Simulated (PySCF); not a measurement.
# U-r2SCAN/ma-def2-SVP run of C3H6Si (SMILES C=C[C][SiH3])

Aim: the vertical ionisation energy of C3H6Si at U-r2SCAN/ma-def2-SVP, from 2 runs. 

The results are computed with PySCF 2.14.0.

### Step 1. Starting point

C3H6Si has 10 atoms, charge 0, and is taken as a triplet. As SMILES, `C=C[C][SiH3]`. The coordinates come from a GFN2-xTB relaxation.

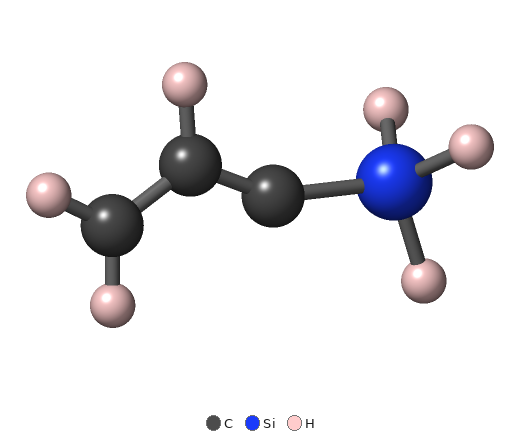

Viewed from a chosen angle; carbon dark grey, silicon blue, hydrogen pink.

### Step 2. The energy at U-r2SCAN/ma-def2-SVP

The input, job.py:

```python
# C=C[C][SiH3]
from pyscf import gto, dft

system = gto.M(
    atom='''
C        0.133790       2.231320      -0.031950
C        0.436360       0.948760      -0.413440
C       -0.102790      -0.177730       0.103260
Si      -0.358920      -1.970110       0.282260
H       -0.589400       2.419420       0.741740
H        0.606670       3.079820      -0.492090
H        1.181630       0.835850      -1.207360
H       -0.788670      -2.559540      -0.993930
H       -1.402190      -2.187930       1.289370
H        0.883510      -2.619840       0.722140
''',
    verbose=3,
    spin=2,
    max_memory=1860,
    basis='ma-def2-svp',
    charge=0,
)

calc0 = dft.UKS(system, xc='r2scan')
calc0.conv_tol = 1e-10
calc0.grids.level = 4
calc0.kernel()
if not calc0.converged:
    calc0 = calc0.newton().run(calc0.mo_coeff, calc0.mo_occ)

etot = calc0.e_tot
print('Final energy', etot)
```

The run is started by

```console
OMP_NUM_THREADS=1 python job.py
```

Log:

```text
WARN: HOMO -0.215578547463691 >= LUMO -0.218408579715844

converged SCF energy = -406.995918438195  <S^2> = 2.0599195  2S+1 = 3.0396839
Final energy -406.99591843819485
```

It took 66 s on 1 thread of Arm Neoverse V1, shared host; peak memory 0.5 GiB.

### Step 3. The doublet cation, same level

The input, input.py:

```python
from pyscf import gto, dft

mol = gto.Mole()
mol.atom = '''
C      0.252826     4.216584    -0.060377
C      0.824601     1.792897    -0.781288
C     -0.194245    -0.335861     0.195133
Si    -0.678261    -3.722968     0.533394
H     -1.113805     4.572041     1.401685
H      1.146440     5.820016    -0.929915
H      2.232957     1.579528    -2.281580
H     -1.490370    -4.836830    -1.878255
H     -2.649755    -4.134588     2.436556
H      1.669592    -4.950780     1.364647
'''
mol.spin = 1
mol.charge = 1
mol.basis = 'ma-def2-svp'
mol.max_memory = 1860
mol.verbose = 3
mol.unit = 'bohr'
mol.build()

ks = dft.UKS(mol)
ks.xc = 'r2scan'
ks.conv_tol = 1e-10
ks.grids.level = 4
ks.kernel()
if not ks.converged:
    ks = ks.newton().run(ks.mo_coeff, ks.mo_occ)

e_tot = ks.e_tot
print(f'total energy: {e_tot:.8f} hartree')
```

The run is started by

```console
OMP_NUM_THREADS=1 python input.py
```

Log:

```text
converged SCF energy = -406.690601631447  <S^2> = 0.76471995  2S+1 = 2.0146662
total energy: -406.69060163 hartree
```

Wall time 99 s (1 thread of Arm Neoverse V1, shared host); peak memory 0.5 GiB.

### Step 4. Outcome

At U-r2SCAN/ma-def2-SVP:

| quantity | value |
| --- | --- |
| triplet C3H6Si: total energy | -406.99592 Eh |
| triplet C3H6Si: dipole moment | 0.75 D |
| triplet C3H6Si: HOMO energy (highest over α and β) | -5.48 eV |
| triplet C3H6Si: LUMO energy (lowest over α and β) | -2.86 eV |
| triplet C3H6Si: ⟨S²⟩ | 2.060 |
| doublet cation: total energy | -406.69060 Eh |
| doublet cation: HOMO energy (highest over α and β) | -11.92 eV |
| doublet cation: LUMO energy (lowest over α and β) | -10.93 eV |
| doublet cation: ⟨S²⟩ | 0.765 |
| vertical ionisation energy (to the doublet cation) | 8.308 eV |

**Reading.** Removing an electron at fixed nuclei costs 8.31 eV (802 kJ/mol). Mulliken charges (triplet C3H6Si) run from -0.75 on C3 to +0.34 on Si4. Mulliken charges (doublet cation) run from -0.50 on C3 to +0.34 on Si4.
